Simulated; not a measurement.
# Amorphous Zn₀.₅₇Cd₀.₄₃Se: distribution of bond angles

Amorphous Zn₀.₅₇Cd₀.₄₃Se at 5.07 g/cm³. 60 atoms were melted at 2500 K with the Stillinger–Weber potential of Zhou and co-workers (2013) and cooled to 300 K at 5 K/ps, then annealed at 800 K for 20 ps; the structure is a snapshot at 300 K. The density was set from the start.

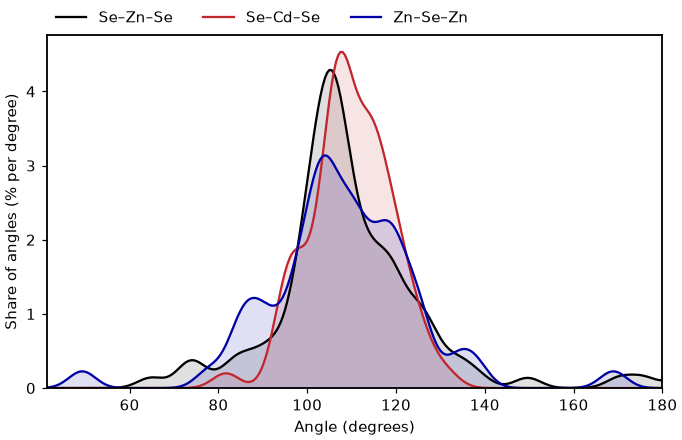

The Se–Zn–Se angles average 109.1° with a standard deviation of 16.6°; 13 of the 17 Zn atoms have four neighbours, 3 three and 1 five, counted to 3.5 Å. The Se–Cd–Se angles average 109.7° with a standard deviation of 9.1°; 10 of the 13 Cd atoms have four neighbours, 2 three and 1 two, counted to 3.2 Å. The Zn–Se–Zn angles average 107.9° with a standard deviation of 17.1°. The curves are smoothed by 3°.

Unless a measurement is named, the values are calculated.

Run time: 71 s on 4 threads of AMD EPYC 7R43 (Zen 3), shared host (SCF and DOS, PBE, Zn17Cd13Se30, 60 atoms, k-mesh 1×1×1, cutoff 420 eV).
